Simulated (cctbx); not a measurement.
# What bonding does to the structure factors of Hf

Hf, hexagonal, space group P6₃/mmc (No. 194); a = 3.208 Å and c = 5.072 Å. Static structure factors of the conventional cell, from a PBE density from GPAW (a 450 eV cutoff and 8 × 8 × 5 k-points), are set against those of free spherical atoms at the same places. The cell and the atoms were relaxed with PBE first.

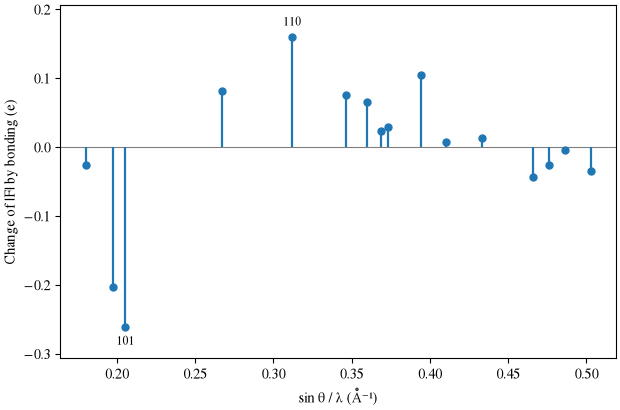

Among the reflections shown the largest change is on 101: |F| goes from 104.65 to 104.39 e, a change of −0.2 %.

```
reflection  d (Å)  free atoms (e)  crystal (e)  change (e)
       100  2.779           62.18        62.15      −0.026
       002  2.536          121.96       121.76      −0.203
       101  2.437          104.65       104.39      −0.261
       102  1.873           56.18        56.26       0.081
       110  1.604          106.37       106.53       0.160
       103  1.444           88.24        88.32       0.076
       200  1.389           50.08        50.15       0.065
       112  1.356           99.05        99.07       0.024
```

Values given without a source come from calculations.

Wall times in the study that this comes from, which may hold more runs than are used here (Hf), on shared hosts:

| program | run | level | atoms | k-mesh | cutoff | hardware | wall time |
| --- | --- | --- | --- | --- | --- | --- | --- |
| GPAW | SCF and density | PBE | 2 | 8×8×5 | 450 eV | 8 MPI ranks of Arm Neoverse V2 | 4.6 s |
| cctbx | structure factors | – | – | – | – | 1 thread of Arm Neoverse V2 | 0.26 s |

Each time is that of one step. Some steps read the files of earlier runs, which need not all be listed here.
